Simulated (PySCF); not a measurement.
**CH2S− (SMILES [CH2][S-]): UMP2/3-21G**

Aim: the vertical doublet–quartet gap of CH2S− at UMP2/3-21G, from 2 runs. 

The calculation is run with PySCF 2.14.0.

### Step 1. The molecule

CH2S− has 4 atoms, charge -1, and is taken as a doublet. As SMILES, `[CH2][S-]`. The coordinates come from a GFN2-xTB relaxation.

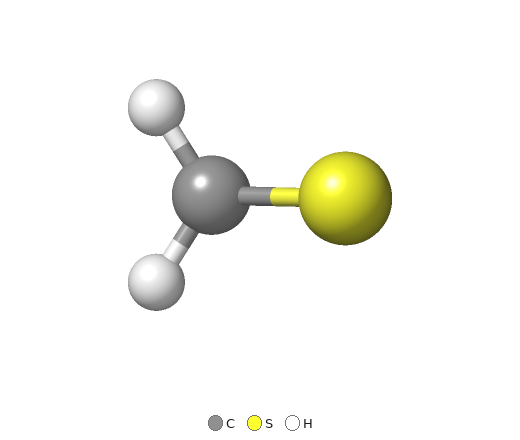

The structure, seen from a chosen angle (carbon grey, sulfur yellow, hydrogen white).

### Step 2. A single-point energy at UMP2/3-21G

job.py

```python
from pyscf import gto, mp

system = gto.Mole()
system.atom = [
    ('C', (0.120820, -0.185020, 0.041880)),
    ('S', (-0.351220, 1.263980, 0.798430)),
    ('H', (-0.636130, -0.955650, -0.091780)),
    ('H', (0.866540, -0.123310, -0.748530)),
]
system.verbose = 4
system.spin = 1
system.max_memory = 1860
system.charge = -1
system.basis = '3-21g'
system.build()

mf = system.UHF()
mf.conv_tol = 1e-10
mf.kernel()
if not mf.converged:
    mf = mf.newton().run(mf.mo_coeff, mf.mo_occ)

pt = mp.MP2(mf, frozen=6).run()
e_tot = pt.e_tot
print('Final energy', e_tot)
```

Command:

```sh
$ OMP_NUM_THREADS=1 python job.py
```

Output:

```text
PySCF version 2.14.0

[INPUT] num. atoms = 4
[INPUT] num. electrons = 25
[INPUT] charge = -1
[INPUT] spin (= nelec alpha-beta = 2S) = 1
[INPUT] symmetry False subgroup None
[INPUT] Mole.unit = angstrom
[INPUT] Symbol           X                Y                Z      unit          X                Y                Z       unit  Magmom
[INPUT]  1 C      0.120820000000  -0.185020000000   0.041880000000 AA    0.228316710370  -0.349637127567   0.079141730097 Bohr   0.0
[INPUT]  2 S     -0.351220000000   1.263980000000   0.798430000000 AA   -0.663709609470   2.388576026928   1.508814029636 Bohr   0.0
[INPUT]  3 H     -0.636130000000  -0.955650000000  -0.091780000000 AA   -1.202111479620  -1.805916770941  -0.173439063713 Bohr   0.0
[INPUT]  4 H      0.866540000000  -0.123310000000  -0.748530000000 AA    1.637523275981  -0.233022128420  -1.414516696021 Bohr   0.0

nuclear repulsion = 43.0111782494955
number of shells = 16
number of NR pGTOs = 48
number of NR cGTOs = 26
basis = 3-21g
ecp = {}

******** <class 'pyscf.scf.uhf.UHF'> ********
method = UHF
initial guess = minao
damping factor = 0
level_shift factor = 0
DIIS = <class 'pyscf.scf.diis.CDIIS'>
diis_start_cycle = 1
diis_space = 8
diis_damp = 0
SCF conv_tol = 1e-10
SCF conv_tol_grad = None
SCF max_cycles = 50
direct_scf = True
direct_scf_tol = 1e-13
number electrons alpha = 13  beta = 12
Set gradient conv threshold to 1e-05
init E= -434.014374866618
[... the frontier-level lines of each cycle are left out ...]

cycle= 1 E= -434.29353171049  delta_E= -0.279  |g|= 0.223  |ddm|= 1.46
cycle= 2 E= -434.325820239735  delta_E= -0.0323  |g|= 0.0945  |ddm|= 0.544
cycle= 3 E= -434.331463344349  delta_E= -0.00564  |g|= 0.0258  |ddm|= 0.13
cycle= 4 E= -434.332417142191  delta_E= -0.000954  |g|= 0.0126  |ddm|= 0.0669
cycle= 5 E= -434.332780238388  delta_E= -0.000363  |g|= 0.00762  |ddm|= 0.0381
cycle= 6 E= -434.332982412309  delta_E= -0.000202  |g|= 0.00277  |ddm|= 0.038
cycle= 7 E= -434.333014588697  delta_E= -3.22e-05  |g|= 0.000635  |ddm|= 0.0181
cycle= 8 E= -434.333015702323  delta_E= -1.11e-06  |g|= 0.000167  |ddm|= 0.00322
cycle= 9 E= -434.33301577658  delta_E= -7.43e-08  |g|= 5.11e-05  |ddm|= 0.000766
cycle= 10 E= -434.333015784718  delta_E= -8.14e-09  |g|= 1.84e-05  |ddm|= 0.000253
cycle= 11 E= -434.333015785776  delta_E= -1.06e-09  |g|= 5.87e-06  |ddm|= 9.77e-05
cycle= 12 E= -434.333015785886  delta_E= -1.1e-10  |g|= 1.33e-06  |ddm|= 3.71e-05
cycle= 13 E= -434.333015785891  delta_E= -4.49e-12  |g|= 3.95e-07  |ddm|= 7.91e-06
Extra cycle  E= -434.333015785891  delta_E= -6.25e-13  |g|= 2.01e-07  |ddm|= 1.06e-06
converged SCF energy = -434.333015785891  <S^2> = 0.76221641  2S+1 = 2.0121793

******** <class 'pyscf.mp.ump2.UMP2'> ********
nocc = (np.int64(7), np.int64(6)), nmo = (20, 20)
frozen orbitals 6
E(UMP2) = -434.461375613248  E_corr = -0.12835982735686
E(SCS-UMP2) = -434.46182180873  E_corr = -0.128806022838809
E_corr(same-spin) = -0.0291066576801041
E_corr(oppo-spin) = -0.0992531696767561
Final energy -434.46137561324815
```

It took 0.7 s on 1 thread of Arm Neoverse V1, shared host; peak memory 0.12 GiB.

### Step 3. The quartet

run.py

```python
from pyscf import gto, scf, mp

molecule = gto.M(
    atom=[
    ('C', (0.120820, -0.185020, 0.041880)),
    ('S', (-0.351220, 1.263980, 0.798430)),
    ('H', (-0.636130, -0.955650, -0.091780)),
    ('H', (0.866540, -0.123310, -0.748530)),
],
    charge=-1,
    max_memory=1860,
    spin=3,
    verbose=3,
    basis='3-21g',
)

myscf = scf.UHF(molecule)
myscf.conv_tol = 1e-10
myscf.kernel()
if not myscf.converged:
    myscf = myscf.newton().run(myscf.mo_coeff, myscf.mo_occ)

pt = mp.MP2(myscf, frozen=6).run()
e_final = pt.e_tot
print('Final energy', e_final)
```

Command:

```sh
$ OMP_NUM_THREADS=1 python run.py
```

Output:

```text
WARN: HOMO 0.163905954195223 >= LUMO -0.258983846917253

converged SCF energy = -434.106429654217  <S^2> = 3.7565375  2S+1 = 4.0032674
E(UMP2) = -434.220260007365  E_corr = -0.113830353147636
E(SCS-UMP2) = -434.219278327669  E_corr = -0.112848673451734
Final energy -434.22026000736514
```

It took 0.72 s on 1 thread of Arm Neoverse V1, shared host; peak memory 0.12 GiB.

### Step 4. Results

Level: UMP2/3-21G, 6 core orbitals frozen.

```
                                                           quantity          value
                                              doublet: total energy  -434.46138 Eh
doublet: HOMO energy (Hartree–Fock orbitals) (highest over α and β)       -0.85 eV
 doublet: LUMO energy (Hartree–Fock orbitals) (lowest over α and β)       10.37 eV
               doublet: correlation energy (6 core orbitals frozen)     -128.4 mEh
                         doublet: ⟨S²⟩ of the reference determinant          0.762
                                              quartet: total energy  -434.22026 Eh
quartet: HOMO energy (Hartree–Fock orbitals) (highest over α and β)        4.91 eV
 quartet: LUMO energy (Hartree–Fock orbitals) (lowest over α and β)        7.51 eV
               quartet: correlation energy (6 core orbitals frozen)     -113.8 mEh
                         quartet: ⟨S²⟩ of the reference determinant          3.757
                   vertical energy of the quartet above the doublet       6.561 eV
```

In words: At this shape the quartet lies 6.56 eV (151 kcal/mol) above the doublet. For an anion a state so high probably lies above electron detachment. Mulliken charges (doublet) of the mean-field density run from -0.72 on C1 to +0.11 on H3; they depend strongly on the basis. The HOMO (quartet) lies at positive energy, 4.91 eV: the electron is unbound at this level or held by a compact basis; values depend on the basis.
